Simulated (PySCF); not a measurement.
C₄H₇FSeSi

The calculation's input:

```
{"job": {"kind": "uv", "xc": "CAM-B3LYP", "basis": "def2-SVPD", "nstates": 8, "ntriplets": 3}, "charge": 0, "multiplicity": 1}
C      2.440495     1.476350    -0.356783
C      2.069684     0.423057     0.088898
Si     1.421680    -1.152783     0.807474
F      2.544510    -1.708086     1.810343
Se    -0.434057    -0.861400     2.081066
C     -1.725986    -0.551633     0.610837
C     -1.536751     0.786278    -0.073974
H      2.786669     2.389176    -0.749824
H      1.246808    -2.174111    -0.214504
H     -2.707410    -0.612648     1.082962
H     -1.621656    -1.380958    -0.090103
H     -2.306695     0.921592    -0.831948
H     -0.561507     0.847541    -0.553489
H     -1.616462     1.597153     0.646903
```

Run with:

```sh
OMP_NUM_THREADS=1 python probes_run.py task.json out
```

Geometry: GFN2-xTB.

Theory: CAM-B3LYP/def2-SVPD, SCF density, gas phase (PySCF 2.14.0).

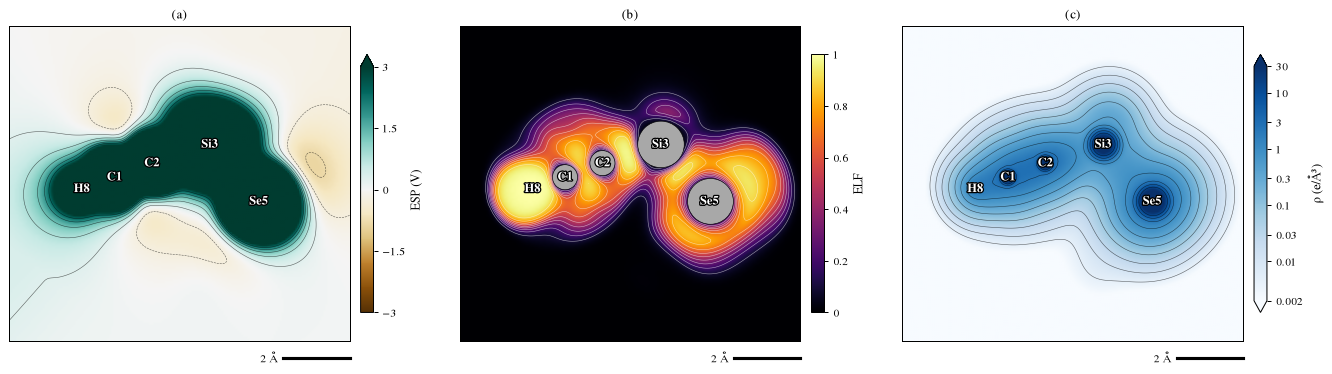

Figure 1. (a) molecular electrostatic potential; (b) electron localisation function; (c) electron density on the plane of atoms C2, Si3 and Se5. Grey discs cover the atomic cores in the ELF map.

What do the fields say about this system?

Answer. Atoms in the plane: C, Si, Se and H. C–C (1.20 Å): ρ at the midpoint is about 2.8 e/Å³; the ELF peaks at about 0.85 between the atoms; a multiple bond. C–Si (1.85 Å): ρ is about 0.96 e/Å³ halfway; the ELF peaks at about 1 between the atoms, as expected for a shared electron pair. Si–Se (2.27 Å): the density is about 0.76 e/Å³ at the midpoint; the ELF peaks at about 0.95 between the atoms (a covalent bond). C–H (1.05 Å): ρ is about 2.1 e/Å³ halfway; the ELF climbs to about 1 towards the hydrogen, as it does in any bond to H; a covalent bond by its length. The ELF also peaks beside Se5, away from the bonds: lone-pair regions. In this plane, outside the dense part of the molecule, the potential is most negative (−0.9 V) near Se5.

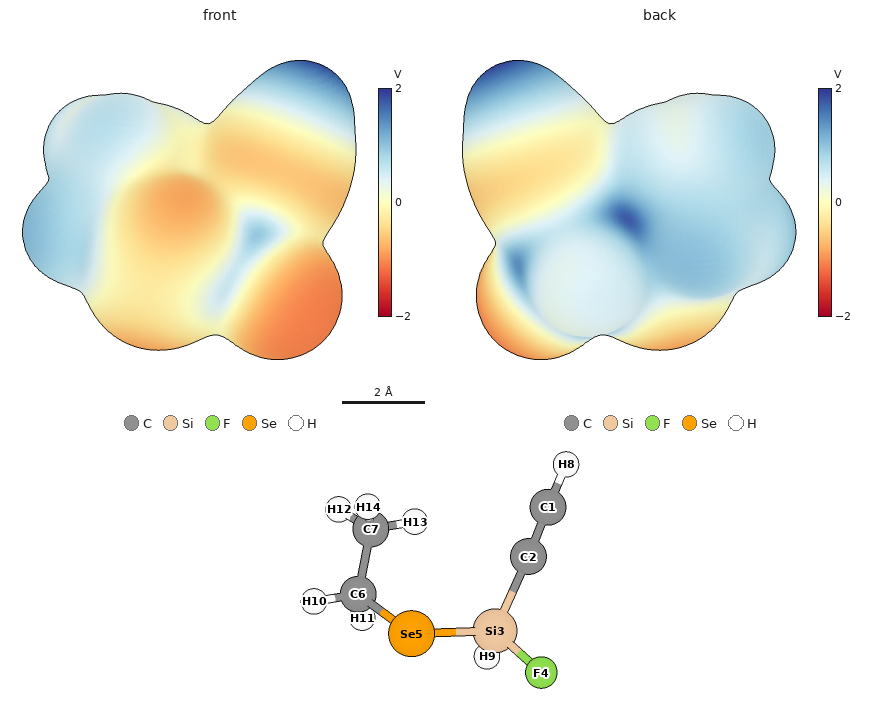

Figure 2. The electrostatic potential painted on the density surface at 0.002 e/bohr³, seen from the front and from behind; the colour scale runs from red (negative) to blue (positive). The bare structure is drawn below in the same view.

Where is the surface potential most negative and most positive?

Answer. The most negative region (about −1.1 V, or −25 kcal/mol for a unit charge) lies over F4, the most positive (about +1.8 V, or +42 kcal/mol for a unit charge) over Si3 and H8.

The TDDFT CAM-B3LYP/def2-SVPD run behind this (14 atoms in its input) took 60 s (wall time) on one thread of Arm Neoverse V2, with a peak memory of 1 GiB. The host was shared with other jobs.
